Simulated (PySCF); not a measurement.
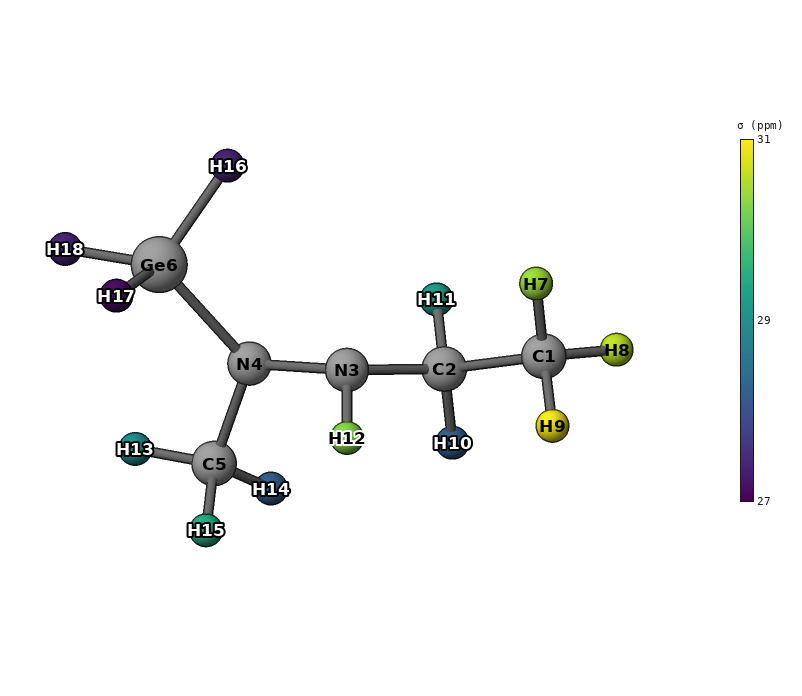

Atoms are coloured by their isotropic NMR shieldings (H only, the others grey). The geometry was computed by an optimisation with GFN2-xTB. No frequency run is at hand to confirm it as a minimum. Properties computed with GIAO PBE0/pcSseg-1 NMR shielding, non-relativistic, gas phase (PySCF 2.14.0).

Question: Which H atom is the most shielded (lowest chemical shift)?

Answer: H9 (30.93 ppm).

Question: Which H atom is the least shielded (highest chemical shift)?

Answer: H17 (27.16 ppm).

Question: How wide is the range of H shifts?

Answer: 3.77 ppm.

List the isotropic NMR shieldings of the H atoms.

| atom | σ (ppm) |
| --- | --- |
| H7 | 30.39 |
| H8 | 30.58 |
| H9 | 30.93 |
| H10 | 28.23 |
| H11 | 29.19 |
| H12 | 30.26 |
| H13 | 28.95 |
| H14 | 28.20 |
| H15 | 29.47 |
| H16 | 27.43 |
| H17 | 27.16 |
| H18 | 27.41 |

The geometry is semi-empirical. Around Ge such bond lengths and angles can be off by a tenth of an ångström or more and by several degrees, and values that hang on the shape move with them.

The PBE0/pcSseg-1 NMR shielding run behind this (18 atoms in its input) took 48 s of wall time on one thread of Arm Neoverse N1, with a peak memory of 0.97 GiB. The host was shared, so the time is rough.
